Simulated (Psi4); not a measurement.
# One shape, several levels: C3H3N (SMILES [C-]#[N+]C=C)

Aim: a comparison of 6 runs (HF/STO-3G, HF/3-21G, B3LYP/6-31G*, HSE06/6-311+G**, TPSSh/6-311+G**) of C3H3N. 

The results are computed with Psi4 1.11.

## Step 1: The system as given

C3H3N has 7 atoms, charge 0, and is taken as a singlet. SMILES: `[C-]#[N+]C=C`. One bond was lengthened or shortened from a relaxed shape.

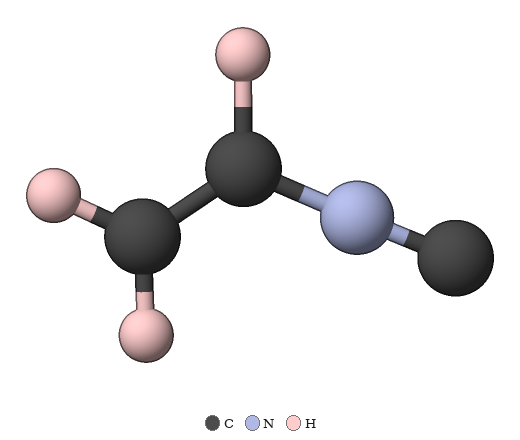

The structure, seen from a chosen angle (carbon dark grey, nitrogen light blue, hydrogen pink).

## Step 2: Energy and gradient at HF/STO-3G (run 1)

Contents of job.py:

```python
import psi4

psi4.set_memory(1600000000)
psi4.set_num_threads(1)
psi4.core.set_output_file('output.dat', False)

geom = psi4.geometry("""
0 1
C      1.10965474    -4.55416248     0.77781127
N      0.82341792    -2.38114751     0.52621314
C      0.53013243     0.14951702     0.25724842
C     -1.49710907     1.16959118    -0.80243440
H      2.32965437     1.41961896     1.08685708
H     -1.68054478     3.18347231    -0.99238967
H     -3.02372432     0.01897474    -1.50263463
units au
symmetry c1
""")

psi4.set_options({
    'basis': 'STO-3G',
    'puream': True,
    'e_convergence': 1e-09,
    'd_convergence': 1e-08,
    'scf_type': 'pk',
})

E, wfn = psi4.gradient('scf', molecule=geom, return_wfn=True)
psi4.oeprop(wfn, 'DIPOLE', 'MULLIKEN_CHARGES', 'QUADRUPOLE')
print('gradient / Eh bohr^-1')
print(E.np.round(6))
print(f'energy = {wfn.energy():.10f} Eh')
```

Launch:

```sh
$ python job.py
```

output.dat:

```text
[...]
  Running in c1 symmetry.
[...]
  Nuclear repulsion =   92.724357826129378
[...]
  Multiplicity = 1
[...]
  Nalpha       = 14
  Nbeta        = 14
[...]
    Number of basis functions: 23
[...]
   @RHF iter   1:  -167.54497309918133   -2.58356e+00   8.85887e-03 ADIIS/DIIS
[...]
   @RHF iter  11:  -167.57246958784441   -5.94014e-12   9.76186e-09 DIIS
[...]
    Orbital Energies [Eh]
    ---------------------
    Doubly Occupied:
       1A    -15.390822     2A    -11.122357     3A    -11.054005
       4A    -11.018812     5A     -1.219820     6A     -1.019558
       7A     -0.838404     8A     -0.663150     9A     -0.609121
      10A     -0.520069    11A     -0.511209    12A     -0.415754
      13A     -0.394265    14A     -0.320417
[...]
  @RHF Final Energy:  -167.57246958784441
   => Energetics <=
    Nuclear Repulsion Energy =             92.7243578261293777
    One-Electron Energy =                -410.3981290867986900
    Two-Electron Energy =                 150.1013016728248886
    Total Energy =                       -167.5724695878444095
[...]
  -Total Gradient:
     Atom            X                  Y                   Z
    ------   -----------------  -----------------  -----------------
       1       -0.003131342065     0.025716289870    -0.002788611968
       2       -0.007324101003     0.037066563648    -0.005615761105
       3       -0.052232392652    -0.114492212900    -0.019910889481
       4       -0.017851239147     0.003603000718    -0.009292468357
       5        0.077125816843     0.051255859842     0.035654289979
       6        0.000598898952    -0.005537339662     0.000600174081
       7        0.002814359071     0.002387838485     0.001353266850
[...]
 Multipole Moments:
 ------------------------------------------------------------------------------------
     Multipole            Electronic (a.u.)      Nuclear  (a.u.)        Total (a.u.)
 ------------------------------------------------------------------------------------
 L = 1.  Multiply by 2.5417464519 to convert [e a0] to [Debye]
 Dipole X            :          1.3317098           -1.4834688           -0.1517590
 Dipole Y            :         -3.2113781            4.1892947            0.9779166
 Dipole Z            :          0.8209600           -0.9444554           -0.1234953
 Magnitude           :                                                    0.9972977
 L = 2.  Multiply by 1.3450342976 to convert [e a0^2] to [Debye ang]
 Quadrupole XX       :        -59.3061772           44.0977145          -15.2084627
 Quadrupole XY       :         52.5780457          -51.6291441            0.9489016
[...]
```

Standard output:

```text
gradient / Eh bohr^-1
[[-0.003131  0.025716 -0.002789]
 [-0.007324  0.037067 -0.005616]
 [-0.052232 -0.114492 -0.019911]
 [-0.017851  0.003603 -0.009292]
 [ 0.077126  0.051256  0.035654]
 [ 0.000599 -0.005537  0.0006  ]
 [ 0.002814  0.002388  0.001353]]
energy = -167.5724695878 Eh
```

Run time: 1.7 s. Hardware: 1 thread of Intel Xeon Platinum 8488C (Sapphire Rapids), shared host; peak memory 0.18 GiB.

## Step 3: Energy and gradient at HF/3-21G (run 2)

Contents of run.py:

```python
import psi4

psi4.set_memory(1600000000)
psi4.set_num_threads(1)
psi4.set_output_file('c3h3n.out', False)

geom = psi4.geometry("""
0 1
C      0.587204    -2.409959     0.411600
N      0.435734    -1.260049     0.278460
C      0.280534     0.079121     0.136130
C     -0.792236     0.618921    -0.424630
H      1.232800     0.751230     0.575140
H     -0.889306     1.684621    -0.525150
H     -1.600086     0.010041    -0.795160
symmetry c1
""")

psi4.set_options({
    'puream': True,
    'e_convergence': 1e-09,
    'd_convergence': 1e-08,
    'scf_type': 'pk',
})

e_tot, wfn = psi4.gradient('scf/3-21G', return_wfn=True)
psi4.oeprop(wfn, 'LOWDIN_CHARGES', 'MAYER_INDICES', 'WIBERG_LOWDIN_INDICES')
print('gradient / Eh bohr^-1')
print(e_tot.np.round(6))
print(f'energy = {wfn.energy():.10f} Eh')
for k, v in sorted(psi4.core.scalar_variables().items()):
    print(f'{k:45s} {v:18.10f}')
```

Launch:

```sh
$ python run.py
```

c3h3n.out:

```text
[...]
  Running in c1 symmetry.
[...]
  Nuclear repulsion =   92.724357773445988
[...]
  Multiplicity = 1
[...]
  Nalpha       = 14
  Nbeta        = 14
[...]
    Number of basis functions: 42
[...]
   @RHF iter   1:  -168.73884315807913   -9.89957e-01   5.48141e-03 ADIIS/DIIS
[...]
   @RHF iter  13:  -168.77539682299613   -1.70530e-13   1.75849e-09 DIIS
[...]
    Orbital Energies [Eh]
    ---------------------
    Doubly Occupied:
       1A    -15.536934     2A    -11.272732     3A    -11.234588
       4A    -11.198540     5A     -1.297684     6A     -1.086790
       7A     -0.909494     8A     -0.714803     9A     -0.664028
      10A     -0.569978    11A     -0.564679    12A     -0.481160
      13A     -0.470997    14A     -0.377228
[...]
  @RHF Final Energy:  -168.77539682299613
   => Energetics <=
    Nuclear Repulsion Energy =             92.7243577734459876
    One-Electron Energy =                -410.2402368975838272
    Two-Electron Energy =                 148.7404823011416966
    Total Energy =                       -168.7753968229961288
[...]
 Multipole Moments:
 ------------------------------------------------------------------------------------
     Multipole            Electronic (a.u.)      Nuclear  (a.u.)        Total (a.u.)
 ------------------------------------------------------------------------------------
 L = 1.  Multiply by 2.5417464519 to convert [e a0] to [Debye]
 Dipole X            :          1.2841827           -1.4834688           -0.1992862
 Dipole Y            :         -3.0614375            4.1892947            1.1278572
 Dipole Z            :          0.7901576           -0.9444554           -0.1542977
 Magnitude           :                                                    1.1556749
[...]
  -Total Gradient:
     Atom            X                  Y                   Z
    ------   -----------------  -----------------  -----------------
       1        0.001094740220    -0.008745875530     0.001045520249
       2       -0.007221934521     0.030161525031    -0.005283145635
       3       -0.042425765735    -0.062542047688    -0.017593941538
       4       -0.008988388958    -0.002136889006    -0.004617009740
       5        0.063196555552     0.041327755036     0.029239289878
       6       -0.001468740002     0.003509251828    -0.000868828511
       7       -0.004186466557    -0.001573719671    -0.001921884703
[...]
```

On the terminal:

```text
gradient / Eh bohr^-1
[[ 0.001095 -0.008746  0.001046]
 [-0.007222  0.030162 -0.005283]
 [-0.042426 -0.062542 -0.017594]
 [-0.008988 -0.002137 -0.004617]
 [ 0.063197  0.041328  0.029239]
 [-0.001469  0.003509 -0.000869]
 [-0.004186 -0.001574 -0.001922]]
energy = -168.7753968230 Eh
CURRENT ENERGY                                   -168.7753968230
CURRENT REFERENCE ENERGY                         -168.7753968230
DD SOLVATION ENERGY                                 0.0000000000
HF KINETIC ENERGY                                 168.0971657990
HF POTENTIAL ENERGY                              -336.8725626220
HF TOTAL ENERGY                                  -168.7753968230
HF VIRIAL RATIO                                     2.0040347559
NUCLEAR REPULSION ENERGY                           92.7243577734
ONE-ELECTRON ENERGY                              -410.2402368976
PCM POLARIZATION ENERGY                             0.0000000000
PE ENERGY                                           0.0000000000
SCF ITERATION ENERGY                             -168.7753968230
SCF ITERATIONS                                     13.0000000000
SCF TOTAL ENERGY                                 -168.7753968230
TWO-ELECTRON ENERGY                               148.7404823011
```

Run time: 1.9 s. Hardware: 1 thread of Intel Xeon Platinum 8488C (Sapphire Rapids), shared host; peak memory 0.18 GiB.

Runs 3 to 4 aren't shown in full; the table further down has their settings and results.

## Step 4: Energy and gradient at HSE06/6-311+G(d,p) (run 5)

Contents of calc.in:

```
memory 1600 mb

molecule geom {
  0 1
  C      0.587204    -2.409959     0.411600
  N      0.435734    -1.260049     0.278460
  C      0.280534     0.079121     0.136130
  C     -0.792236     0.618921    -0.424630
  H      1.232800     0.751230     0.575140
  H     -0.889306     1.684621    -0.525150
  H     -1.600086     0.010041    -0.795160
  symmetry c1
}

set puream true
set e_convergence 1e-09
set d_convergence 1e-08
set scf_type pk
set dft_radial_points 99
set dft_spherical_points 590

e_tot, wfn = gradient("hse06/6-311+G**", return_wfn=True)
```

Launch:

```sh
$ psi4 -n 1 calc.in calc.out
```

calc.out:

```text
[...]
  Running in c1 symmetry.
[...]
  Nuclear repulsion =   92.724357773445988
[...]
  Multiplicity = 1
[...]
  Nalpha       = 14
  Nbeta        = 14
[...]
    Number of basis functions: 106
[...]
   @RKS iter   1:  -170.33109656520040   -4.27414e-01   7.40536e-03 ADIIS/DIIS
[...]
   @RKS iter  12:  -170.63400323089127   -2.98996e-11   3.66282e-09 DIIS
[...]
    Orbital Energies [Eh]
    ---------------------
    Doubly Occupied:
       1A    -14.418170     2A    -10.302882     3A    -10.258390
       4A    -10.239389     5A     -0.996942     6A     -0.826519
       7A     -0.697246     8A     -0.540709     9A     -0.497330
      10A     -0.429331    11A     -0.417729    12A     -0.355772
      13A     -0.316139    14A     -0.286980
[...]
  @RKS Final Energy:  -170.63400323089127
   => Energetics <=
    Nuclear Repulsion Energy =             92.7243577734459876
    One-Electron Energy =                -412.1009176104280414
    Two-Electron Energy =                 167.3721629510251034
    DFT Exchange-Correlation Energy =     -18.6296063449343414
    Empirical Dispersion Energy =           0.0000000000000000
    VV10 Nonlocal Energy =                  0.0000000000000000
    Total Energy =                       -170.6340032308912669
[...]
 Multipole Moments:
 ------------------------------------------------------------------------------------
     Multipole            Electronic (a.u.)      Nuclear  (a.u.)        Total (a.u.)
 ------------------------------------------------------------------------------------
 L = 1.  Multiply by 2.5417464519 to convert [e a0] to [Debye]
 Dipole X            :          1.2334887           -1.4834688           -0.2499801
 Dipole Y            :         -2.8581834            4.1892947            1.3311113
 Dipole Z            :          0.7543952           -0.9444554           -0.1900602
 Magnitude           :                                                    1.3676514
[...]
  -Total Gradient:
     Atom            X                  Y                   Z
    ------   -----------------  -----------------  -----------------
       1       -0.002478389433     0.014211257715    -0.001905669344
       2       -0.000992850584    -0.001541411006    -0.000545097255
       3       -0.051750919268    -0.045120099260    -0.023197255459
       4       -0.000650473589    -0.003121293031    -0.000333554219
       5        0.054420413478     0.037050430552     0.025114189916
       6       -0.001189180858    -0.005422897542    -0.000304841734
       7        0.002640356426     0.003967320473     0.001170631713
[...]
```

Wall time 53 s (1 thread of Intel Xeon Platinum 8488C (Sapphire Rapids), shared host); peak memory 0.76 GiB.

## Step 5: A single-point energy at TPSSh/6-311+G(d,p) (run 6)

Contents of input.json:

```json
{
 "schema_name": "qcschema_input",
 "schema_version": 1,
 "molecule": {
  "schema_name": "qcschema_molecule",
  "schema_version": 2,
  "symbols": ["C", "N", "C", "C", "H", "H", "H"],
  "geometry": [1.10965474, -4.55416248, 0.77781127, 0.82341792, -2.38114751, 0.52621314, 0.53013243, 0.14951702, 0.25724842, -1.49710907, 1.16959118, -0.8024344, 2.32965437, 1.41961896, 1.08685708, -1.68054478, 3.18347231, -0.99238967, -3.02372432, 0.01897474, -1.50263463],
  "molecular_charge": 0,
  "molecular_multiplicity": 1,
  "fix_symmetry": "c1"
 },
 "driver": "energy",
 "model": {
  "method": "tpssh",
  "basis": "6-311+G**"
 },
 "keywords": {
  "puream": true,
  "e_convergence": 1e-09,
  "d_convergence": 1e-08,
  "scf_type": "pk",
  "dft_radial_points": 99,
  "dft_spherical_points": 590,
  "scf_properties": ["DIPOLE", "MULLIKEN_CHARGES", "WIBERG_LOWDIN_INDICES"]
 }
}
```

Launch:

```sh
$ psi4 --qcschema input.json -n 1 --memory 1600MB
```

stdout:

```text
[...]
  Running in c1 symmetry.
[...]
  Nuclear repulsion =   92.724357826129378
[...]
  Multiplicity = 1
[...]
  Nalpha       = 14
  Nbeta        = 14
[...]
    Number of basis functions: 106
[...]
   @RKS iter   1:  -170.50525084223153   -4.03751e-01   7.79820e-03 ADIIS/DIIS
[...]
   @RKS iter  12:  -170.83854922744806   -3.21165e-12   5.47640e-09 DIIS
[...]
    Orbital Energies [Eh]
    ---------------------
    Doubly Occupied:
       1A    -14.296133     2A    -10.205609     3A    -10.157542
       4A    -10.144126     5A     -0.962343     6A     -0.797232
       7A     -0.673140     8A     -0.523969     9A     -0.479659
      10A     -0.411809    11A     -0.405717    12A     -0.341854
      13A     -0.302358    14A     -0.277469
[...]
  @RKS Final Energy:  -170.83854922744806
   => Energetics <=
    Nuclear Repulsion Energy =             92.7243578261293777
    One-Electron Energy =                -412.1489123746923156
    Two-Electron Energy =                 170.4735333452473185
    DFT Exchange-Correlation Energy =     -21.8875280241324432
    Empirical Dispersion Energy =           0.0000000000000000
    VV10 Nonlocal Energy =                  0.0000000000000000
    Total Energy =                       -170.8385492274480555
[...]
 Multipole Moments:
 ------------------------------------------------------------------------------------
     Multipole            Electronic (a.u.)      Nuclear  (a.u.)        Total (a.u.)
 ------------------------------------------------------------------------------------
 L = 1.  Multiply by 2.5417464519 to convert [e a0] to [Debye]
 Dipole X            :          1.2262371           -1.4834688           -0.2572317
 Dipole Y            :         -2.8444231            4.1892947            1.3448716
 Dipole Z            :          0.7500991           -0.9444554           -0.1943563
 Magnitude           :                                                    1.3829758
[...]
  Mulliken Charges: (a.u.)
   Center  Symbol    Alpha    Beta     Spin     Total
       1     C     3.15592  3.15592  0.00000 -0.31185
       2     N     3.36790  3.36790  0.00000  0.26420
       3     C     3.06560  3.06560  0.00000 -0.13120
       4     C     3.16419  3.16419  0.00000 -0.32837
       5     H     0.41316  0.41316  0.00000  0.17368
       6     H     0.41735  0.41735  0.00000  0.16530
       7     H     0.41588  0.41588  0.00000  0.16824
   Total alpha = 14.00000, Total beta = 14.00000, Total charge = -0.00000
  Wiberg Bond Indices using Orthogonal Lowdin Orbitals:
[...]
```

The result, in JSON:

```text
{
 "driver": "energy",
 "model": {
  "method": "tpssh",
  "basis": "6-311+G**"
 },
 "success": true,
 "return_result": -170.83854922744806,
 "properties": {
  "calcinfo_nbasis": 106,
  "calcinfo_nmo": 106,
  "calcinfo_nalpha": 14,
  "calcinfo_nbeta": 14,
  "calcinfo_natom": 7,
  "nuclear_repulsion_energy": 92.72435782612938,
  "return_energy": -170.83854922744806,
  "scf_one_electron_energy": -412.1489123746923,
  "scf_two_electron_energy": 170.47353334524732,
  "scf_xc_energy": -21.887528024132443,
  "scf_dipole_moment": [-0.2572317036961851, 1.3448716204650681, -0.19435630035285034],
  "scf_total_energy": -170.83854922744806,
  "scf_iterations": 12
 }
}
```

Wall time 45 s (1 thread of Intel Xeon Platinum 8488C (Sapphire Rapids), shared host); peak memory 0.65 GiB.

## Step 6: The series

```csv
run,level,integration grid,task,energy (Eh),dipole moment (D),HOMO energy (eV),LUMO energy (eV),wall time
1,HF/STO-3G,–,gradient,-167.572470,2.53,-8.72,6.61,1.7 s
2,HF/3-21G,–,gradient,-168.775397,2.94,-10.26,3.22,1.9 s
3,B3LYP/6-31G* (spherical functions),99 radial × 590 angular,gradient,-170.779614,3.25,-7.61,-1.11,12 s
4,B3LYP/6-31G* (Cartesian functions),99 radial × 590 angular,energy,-170.784012,3.25,-7.61,-1.11,12 s
5,HSE06/6-311+G**,99 radial × 590 angular,gradient,-170.634003,3.48,-7.81,-1.83,53 s
6,TPSSh/6-311+G**,99 radial × 590 angular,energy,-170.838549,3.52,-7.55,-1.87,45 s
```

## Step 7: Summary of results

| quantity | value |
| --- | --- |
| run 6: total energy | -170.83855 Eh |
| run 6: dipole moment | 3.52 D |
| run 6: HOMO energy | -7.55 eV |
| run 6: LUMO energy | -1.87 eV |
| run 6: HOMO–LUMO gap | 5.68 eV |

**Reading.** The dipole moment (its size) runs from 2.53 D (HF/STO-3G) to 3.52 D (TPSSh/6-311+G**). The two ends differ in method and basis. The HOMO–LUMO gap runs from 5.68 eV (TPSSh/6-311+G**) to 15.33 eV (HF/STO-3G). Totals of different functionals can't be ranked against each other. In run 1 the basis is minimal, so the values are rough. All runs together took 2.1 min, the longest 53 s.
